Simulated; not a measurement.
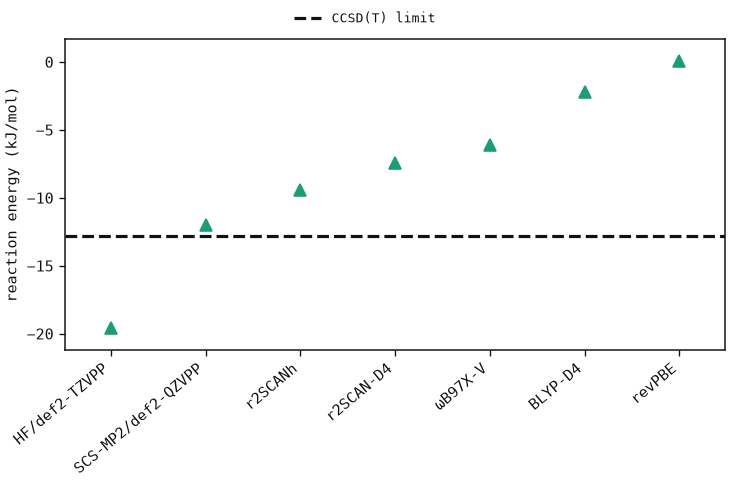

Electronic reaction energy of C₂H₅FGe (C[CH2][Ge][F]) [singlet] + Si₂H₆S ([SiH3][SiH2]S) → C₂H₆Ge (C[CH2][GeH]) [singlet] + Si₂H₅SF (F[SiH]([SiH3])S) (SMILES in brackets) at several levels (functionals in def2-TZVPP unless a basis is named), isolated molecules at PBE0-D4 triple-zeta geometries, minima by their frequencies, no zero-point or thermal terms. The line is frozen-core CCSD(T) at the basis limit (MP2 extrapolated from triple and quadruple zeta, plus CCSD(T) less MP2 in a smaller set). No dispersion term is added to r2SCANh and revPBE. The distance of SCS-MP2/def2-QZVPP to the limit includes basis error.

What range do the values span, the line included?

Answer. From −19.6 kJ/mol (HF/def2-TZVPP) to 0.1 kJ/mol (revPBE).

Which level comes closest to the line (CCSD(T) limit), and which misses most?

Answer. Closest SCS-MP2/def2-QZVPP (−12.0 kJ/mol), against −12.8 kJ/mol; farthest revPBE (0.1 kJ/mol).

Known limits of this run: no scalar relativity up to krypton; outer-core shells are correlated without core-valence functions, which makes the correlated values less sure; one conformer of each flexible molecule.
